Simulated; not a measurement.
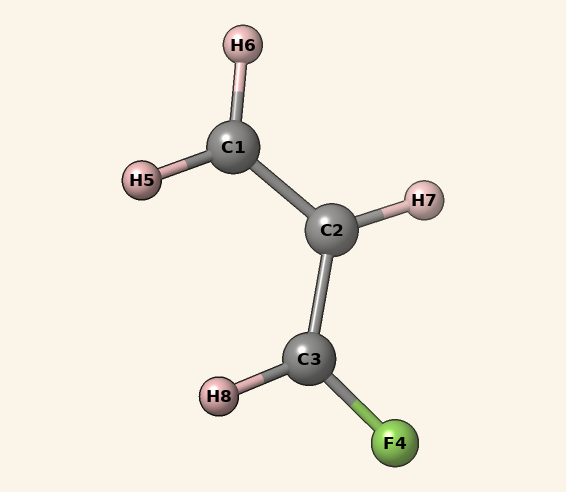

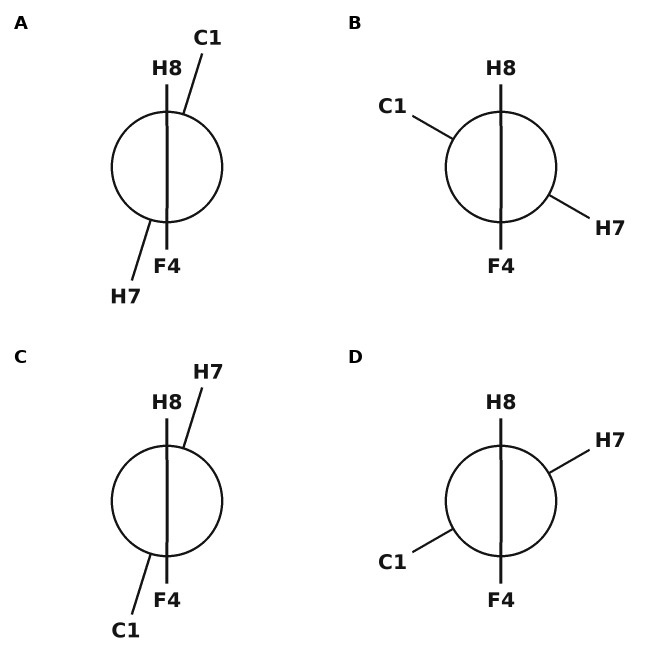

Distant atoms are faded towards the background colour. Bonds that would overlap in a projection are set slightly apart. Charge +1, singlet. The geometry was computed by an optimisation with PBE0-D4/def2-TZVP. No frequency run is at hand to confirm it as a minimum.

Q: Which Newman projection shows the view along C3–C2, with C3 in front?

A: A. The torsion angle F4–C3–C2–C1 is 180°, antiperiplanar (anti).

Timing: the PBE0-D4/def2-TZVP run behind this (8 atoms in its input) needed 28 s on 2 threads of Arm Neoverse N1. The host was shared, so the time is rough. The program was a development build.
